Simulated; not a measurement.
# Work function of Rh(100) under C

PBE in the unnamed code; the work function is that of the covered face.

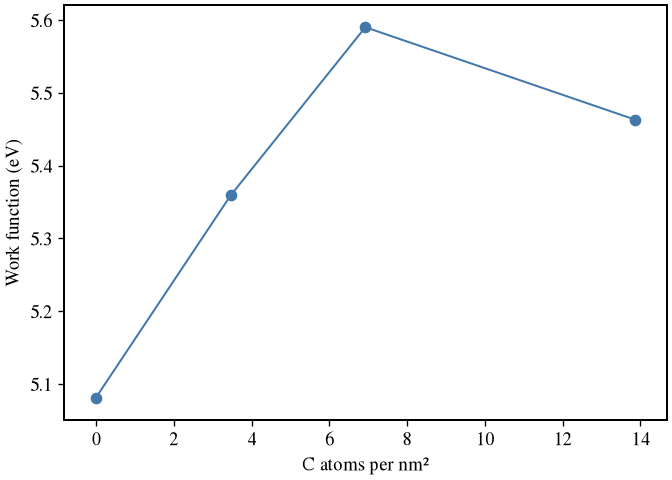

The clean face has 5.08 eV. With C the work function rises to 5.59 eV at 6.9 per nm², and then falls again to 5.46 eV. C was placed in hollows in every run. Whether layers this dense form on the real surface, or with other sites, isn't tested.

Values given without a source come from calculations.

Measured cost of this study's runs, whether or not they are used above (unnamed code, PBE, cutoff 420 eV), all on 8 threads of Arm Neoverse V1, shared host:

| run | formula | atoms | k-mesh | wall time |
| --- | --- | --- | --- | --- |
| relaxation of atoms | Rh | 4 | 11×11×1 | 6.9 s |
| relaxation of atoms and DOS | Rh16C | 17 | 6×6×1 | 2.8 min |
| relaxation of atoms and DOS | Rh8C | 18 | 6×6×1 | 2.2 min |
| relaxation of atoms | Rh4C | 5 | 11×11×1 | 18 s |
